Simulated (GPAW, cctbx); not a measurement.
# MgAu: does the functional change the density? PBE, LDA and SCAN

MgAu in the cubic space group Pm3̄m, with a = 3.310 Å. The same cell was run with PBE, LDA and SCAN in GPAW, and the bars show how far three structure factors of the conventional cell lie from those by PBE. The cell and the atoms were relaxed with PBE first. Core electrons are frozen as in free atoms, for SCAN as in those by PBE.

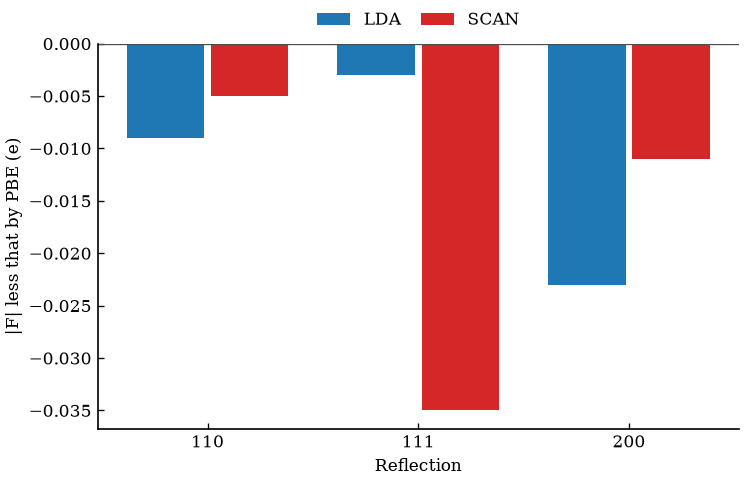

| functional | F(110) (e) | F(111) (e) | F(200) (e) |
| --- | --- | --- | --- |
| PBE | 74.387 | 54.211 | 66.519 |
| LDA | 74.378 | 54.208 | 66.496 |
| SCAN | 74.382 | 54.176 | 66.508 |

The largest difference is −0.035 e, by SCAN on 111. For comparison, bonding itself changes |F| of 111 by −0.145 e with PBE, so the choice of functional is a small correction to it. Whether MgAu takes this structure at room conditions isn't tested here.

Values given without a source come from calculations.

Run times and hardware (MgAu), on shared hosts:

| program | run | level | atoms | k-mesh | cutoff | hardware | runs | wall time |
| --- | --- | --- | --- | --- | --- | --- | --- | --- |
| GPAW | SCF and density | PBE | 2 | 7×7×7 | 450 eV | 4 MPI ranks of Arm Neoverse V1 | 1 | 5.7 s |
| GPAW | SCF and density | LDA | 2 | 7×7×7 | 450 eV | 4 MPI ranks of Arm Neoverse V1 | 1 | 5.4 s |
| cctbx | structure factors | – | – | – | – | 1 thread of Arm Neoverse V1 | 2 | 0.3 s each |
| GPAW | SCF and density | SCAN | 2 | 7×7×7 | 450 eV | 4 MPI ranks of Arm Neoverse V1 | 1 | 10 s |

Each time is that of one step. Some steps read the files of earlier runs, which need not all be listed here.
